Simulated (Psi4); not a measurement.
# Single-point calculation of ZnH$_{2}$O$_{2}$

The run: single-point calculation of ZnH$_{2}$O$_{2}$, SMILES [OH][Zn][OH]. Method and program: B3LYP/cc-pVDZ, RKS (Psi4 1.11).

The run did not end well. The geometry comes from this level: PBE0-D4/def2-TZVP.

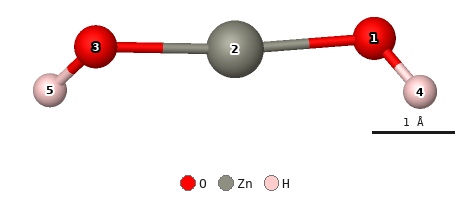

The structure (ball-and-stick view, seen on its broad side; atoms are numbered from 1 in the order of the input). Sticks mark near contacts.

### Input (job.dat)
```
memory 1600 mb

molecule {
  0 1
  O     -0.713000    -0.275500    -1.616200
  Zn     0.044300    -0.184300    -0.024000
  O      0.834800    -0.256800     1.552900
  H     -1.554400     0.177900    -1.691600
  H      1.438200     0.465000     1.737600
  units angstrom
  symmetry c1
}

set globals {
  basis                cc-pVDZ
  puream               true
  scf_type             pk
  dft_radial_points    99
  dft_spherical_points 590
}

e_tot, wfn = energy("b3lyp", return_wfn=True)
```

Run as:
```bash
psi4 -i job.dat -o job.out -n 1
```

### Output
```
Psi4 1.11 release

   => Loading Basis Set <=

    Name: CC-PVDZ
    Role: ORBITAL
    Keyword: BASIS

         ---------------------------------------------------------
                                   SCF
                              RKS Reference
                        1 Threads,   1525 MiB Core
         ---------------------------------------------------------

  ==> Geometry <==

    Molecular point group: c1
    Full point group: C1

    Geometry (in Angstrom), charge = 0, multiplicity = 1:

       Center              X                  Y                   Z               Mass
    ------------   -----------------  -----------------  -----------------  -----------------
         O           -0.760614748088    -0.074873266086    -1.590668502368    15.994914619570
         ZN          -0.003314748088     0.016326733914     0.001531497632    63.929142010000
         O            0.787185251912    -0.056173266086     1.578431497632    15.994914619570
         H           -1.602014748088     0.378526733914    -1.666068502368     1.007825032230
         H            1.390585251912     0.665626733914     1.763131497632     1.007825032230

  Running in c1 symmetry.

  Rotational constants: A =     11.92366  B =      0.15330  C =      0.15321 [cm^-1]
  Rotational constants: A = 357462.47275  B =   4595.92881  C =   4593.26810 [MHz]
  Nuclear repulsion =  178.092009488127701

  Charge       = 0
  Multiplicity = 1
  Electrons    = 48
  Nalpha       = 24
  Nbeta        = 24

  ==> Algorithm <==

  SCF Algorithm Type is PK.
  DIIS enabled.
  MOM disabled.
  Fractional occupation disabled.
  Guess Type is SAD.
  Energy threshold   = 1.00e-06
  Density threshold  = 1.00e-06
  Integral threshold = 1.00e-12

  ==> Primary Basis <==

  Basis Set: CC-PVDZ
    Blend: CC-PVDZ
    Number of shells: 33
    Number of basis functions: 81
    Number of Cartesian functions: 89
    Spherical Harmonics?: true
    Max angular momentum: 3

  ==> DFT Potential <==

   => LibXC <=

    Version 7.1.2

   => Composite Functional: B3LYP <=

    B3LYP Hyb-GGA Exchange-Correlation Functional

    Deriv               =              1
    GGA                 =           TRUE
    Meta                =          FALSE

    Exchange Hybrid     =           TRUE
    MP2 Hybrid          =          FALSE

   => Exchange Functionals <=

    0.0800   Slater exchange
    0.7200         Becke 88

   => Exact (HF) Exchange <=

    0.2000               HF

   => Correlation Functionals <=

    0.1900   Vosko, Wilk & Nusair (VWN5_RPA)
    0.8100   Lee, Yang & Parr

   => LibXC Density Thresholds  <==

    XC_HYB_GGA_XC_B3LYP:  1.00E-15

   => Molecular Quadrature <=

    Radial Scheme          =       TREUTLER
    Pruning Scheme         =           NONE
    Nuclear Scheme         =       TREUTLER

    Blocking Scheme        =         OCTREE
    BS radius alpha        =              1
    Pruning alpha          =              1
    Radial Points          =             99
    Spherical Points       =            590
    Total Points           =         281639
    Total Blocks           =           2126
    Max Points             =            256
    Max Functions          =             81
    Weights Tolerance      =       1.00E-15

  ==> Integral Setup <==

  Using in-core PK algorithm.
   Calculation information:
      Number of atoms:                   5
      Number of AO shells:              33
      Number of primitives:            228
      Number of atomic orbitals:        89
      Number of basis functions:        81

      Integral cutoff                 1.00e-12
      Number of threads:                 1

  Performing in-core PK
  Using 11032362 doubles for integral storage.
```

### Outcome

```json
{"quantity": "outcome", "value": "stopped at the time limit"}
{"quantity": "hardware", "value": "1 thread of Intel Xeon @ 2.50GHz (Skylake/Cascade Lake), 64 GiB of memory available, shared host"}
{"quantity": "wall time", "value": "94 s"}
{"quantity": "peak memory", "value": "1.3 GiB"}
```

### Diagnosis

The run was cut off by its time limit, so the output is incomplete.
